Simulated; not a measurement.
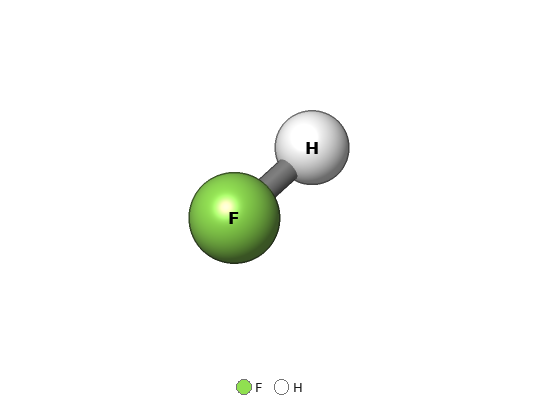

Rendered structure (ball-and-stick style).

The geometry was computed by an optimisation with PBE0-D4/def2-TZVP. No frequency run is at hand to confirm it as a minimum.

What does the picture show?

Formula HF. The point group is C∞v.

Timing: the PBE0-D4/def2-TZVP relaxation behind this (2 atoms in its input) took 0.35 s of wall time on 4 threads of Intel Xeon Platinum 8488C. The host was shared, so the time is rough. The program was a development build.
